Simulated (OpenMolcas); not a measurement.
# A workflow on C8H16 (diisobutylene)

We compute a single-point energy (HF/STO-3G), then a single-point energy (CASSCF(6,6)/STO-3G), then a single-point energy (CASPT2(6,6)/STO-3G) of C8H16 (diisobutylene). 

Program for the calculation: OpenMolcas 26.06.

### 1 The molecule

C8H16: 24 atoms, total charge 0, spin state singlet. SMILES: `C=C(C)CC(C)(C)C`. Geometry: relaxed at GFN2-xTB. This is one conformer, not always the lowest.

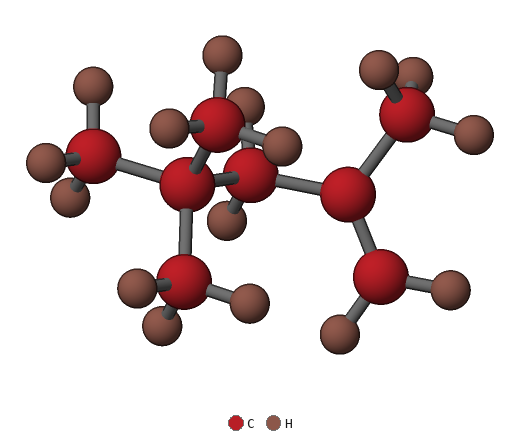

The structure, seen from a chosen angle (carbon red, hydrogen brown).

### 2 A single-point energy at HF/STO-3G (run 1)

File input.xyz:

```xyz
24

C      1.469020    -1.406790    -1.418110
C      0.429510    -0.586320    -1.440860
C      0.231310     0.396230    -2.556680
C     -0.652000    -0.631410    -0.393690
C     -0.353500     0.156270     0.904170
C     -1.595220     0.077930     1.797840
C     -0.049860     1.623610     0.598780
C      0.834560    -0.455530     1.646450
H      1.595290    -2.152260    -0.651700
H      2.236810    -1.370820    -2.173310
H     -0.615110     0.083310    -3.170120
H      1.112310     0.450950    -3.191760
H      0.009150     1.389580    -2.173900
H     -0.831530    -1.671920    -0.113160
H     -1.575070    -0.236770    -0.824100
H     -1.423640     0.605890     2.733330
H     -1.837680    -0.956980     2.029990
H     -2.454710     0.528120     1.305350
H      0.865910     1.713260     0.019620
H      0.080710     2.179010     1.525690
H     -0.866600     2.080850     0.043540
H      0.643220    -1.499520     1.884760
H      1.735310    -0.396810     1.041090
H      1.011790     0.080110     2.576790
```

File step1.input:

```
>>> EXPORT MOLCAS_PRINT=2

&gateway
  coord=input.xyz
  basis=STO-3G
  group=NoSym

&seward

&scf
  prorbitals=0
```

Command:

```console
$ export MOLCAS_MEM=1860
$ pymolcas step1.input > step1.log
```

Output:

```text
--- Start Module: gateway ---
[...]
--- Stop Module: gateway /rc=_RC_ALL_IS_WELL_ ---
--- Start Module: seward ---
[...]
      Basis functions           56
--- Stop Module: seward /rc=_RC_ALL_IS_WELL_ ---
[...]
--- Start Module: scf ---
[...]
       Convergence after  10 Iterations
[...]
::    Total SCF energy                               -308.5573581046
[...]
      Total spin, S                                     0.0000000000
[...]
      Total electronic charge=   64.000000
      Total            charge=   -0.000000
[...]
      Dipole Moment (debye):
      Origin of the operator (angstrom)=    0.0308   -0.0810   -0.0845
                   X= -2.9626E-01               Y=  2.4001E-01               Z=  2.8349E-02           Total=  3.8233E-01
      Quadrupole Moment (debye*angstrom):
[...]
--- Stop Module: scf /rc=_RC_ALL_IS_WELL_ ---
[...]
```

Wall time 2.8 s (1 thread of Arm Neoverse V1, shared host); peak memory 0.39 GiB.

### 3 The energy at CASSCF(6,6)/STO-3G (run 2)

input.xyz is that of step 2.

File step2.input:

```
&GATEWAY
  COORD=input.xyz
  BASIS=STO-3G
  GROUP=NoSym

&SEWARD

&RASSCF
  FILEORB=$CurrDir/step1.ScfOrb
  SPIN=1
  NACTEL=6 0 0
  INACTIVE=29
  RAS2=6
  ORBLISTING=Nothing
  ORBAPPEAR=Compact
```

Command:

```console
$ export MOLCAS_MEM=1860
$ pymolcas step2.input > step2.log
```

Output:

```text
--- Start Module: gateway ---
[...]
--- Stop Module: gateway /rc=_RC_ALL_IS_WELL_ ---
--- Start Module: seward ---
[...]
      Basis functions           56
--- Stop Module: seward /rc=_RC_ALL_IS_WELL_ ---
[...]
--- Start Module: rasscf ---
[...]
      Number of active orbitals                  6
[...]
      Spin quantum number                      0.0
[...]
      Active orbitals                            6
[...]
      Number of CSFs                           175
[...]
      Number of root(s) required                 1
[...]
      Convergence after 15 iterations
[...]
      printout of CI-coefficients larger than  0.05 for root  1
      energy=    -308.628881
      conf/sym  111111     Coeff  Weight
             1  222000  -0.96252 0.92644
            11  220200   0.23445 0.05497
            39  ud20ud  -0.08345 0.00696
      Natural orbitals and occupation numbers for root  1
      sym 1:   1.983017   1.982372   1.885429   0.114758   0.016871   0.017553
      ************************************************************************************************************************
      *                                                    Final results                                                     *
[...]
::    RASSCF root number  1 Total energy:   -308.62888122
[...]
      Total electronic charge=   64.000000
      Total            charge=   -0.000000
[...]
      Dipole Moment (debye):
      Origin of the operator (angstrom)=    0.0308   -0.0810   -0.0845
                   X= -1.8303E-01               Y=  1.4082E-01               Z=  2.9026E-02           Total=  2.3275E-01
      Quadrupole Moment (debye*angstrom):
[...]
--- Stop Module: rasscf /rc=_RC_ALL_IS_WELL_ ---
[...]
```

It took 3.9 s on 1 thread of Arm Neoverse V1, shared host; peak memory 0.39 GiB.

### 4 The energy at CASPT2(6,6)/STO-3G (ipea shift 0.25 Eh, pt2 variant SS) (run 3)

input.xyz is that of step 3.

File step3.input:

```
* C8H16 CASPT2

&gateway
  coord
  input.xyz
  basis
  STO-3G
  group
  NoSym

&seward

&rasscf
  fileorb
  $CurrDir/step2.RasOrb
  spin
  1
  nactel
  6 0 0
  inactive
  29
  ras2
  6
  orblisting
  Nothing
  orbappear
  Compact

&caspt2
  imaginary
  0.2
```

Command:

```console
$ export MOLCAS_MEM=1860
$ pymolcas step3.input > step3.log
```

Output:

```text
--- Start Module: gateway ---
[...]
--- Stop Module: gateway /rc=_RC_ALL_IS_WELL_ ---
[...]
      Basis functions           56
[...]
--- Start Module: rasscf ---
[...]
      Number of active orbitals                  6
[...]
      Spin quantum number                      0.0
[...]
      Active orbitals                            6
[...]
      Number of CSFs                           175
[...]
      Number of root(s) required                 1
[...]
      Convergence after  4 iterations
[...]
      printout of CI-coefficients larger than  0.05 for root  1
      energy=    -308.628881
      conf/sym  111111     Coeff  Weight
             1  222000  -0.96252 0.92644
            11  220200   0.23445 0.05497
            39  ud20ud  -0.08345 0.00696
      Natural orbitals and occupation numbers for root  1
      sym 1:   1.983017   1.982372   1.885429   0.114758   0.016871   0.017553
      ************************************************************************************************************************
      *                                                    Final results                                                     *
[...]
::    RASSCF root number  1 Total energy:   -308.62888122
[...]
      Total electronic charge=   64.000000
      Total            charge=   -0.000000
[...]
      Dipole Moment (debye):
      Origin of the operator (angstrom)=    0.0308   -0.0810   -0.0845
                   X= -1.8303E-01               Y=  1.4082E-01               Z=  2.9027E-02           Total=  2.3275E-01
      Quadrupole Moment (debye*angstrom):
[...]
--- Stop Module: rasscf /rc=_RC_ALL_IS_WELL_ ---
--- Start Module: caspt2 ---
[...]
      E2 (Variational):          -0.3695917952
      Total energy:            -308.9984730140
[...]
      Reference weight:           0.87610
[...]
::    CASPT2 Root  1     Total energy:   -308.99847301
[...]
--- Stop Module: caspt2 /rc=_RC_ALL_IS_WELL_ ---
[...]
```

Run time: 3.6 s. Hardware: 1 thread of Arm Neoverse V1, shared host; peak memory 0.39 GiB.

### 5 Outcome

| quantity | value |
| --- | --- |
| run 1, HF/STO-3G: total energy | -308.55736 Eh |
| run 1, HF/STO-3G: dipole moment | 0.38 D |
| run 1, HF/STO-3G: HOMO energy | -7.91 eV |
| run 1, HF/STO-3G: LUMO energy | 8.77 eV |
| run 1, HF/STO-3G: HOMO–LUMO gap | 16.68 eV |
| run 2, CASSCF(6,6)/STO-3G: total energy | -308.62888 Eh |
| run 2, CASSCF(6,6)/STO-3G: dipole moment (CASSCF density) | 0.23 D |
| run 3, CASPT2(6,6)/STO-3G: total energy | -308.99847 Eh |
| run 3, CASPT2(6,6)/STO-3G: dipole moment (CASSCF density) | 0.23 D |

**Reading.** Mulliken charges (run 2, CASSCF(6,6)/STO-3G) run from -0.19 on C3 to +0.06 on H13; they depend strongly on the basis. Mulliken charges (run 3, CASPT2(6,6)/STO-3G) of the CASSCF density run from -0.19 on C3 to +0.06 on H13.
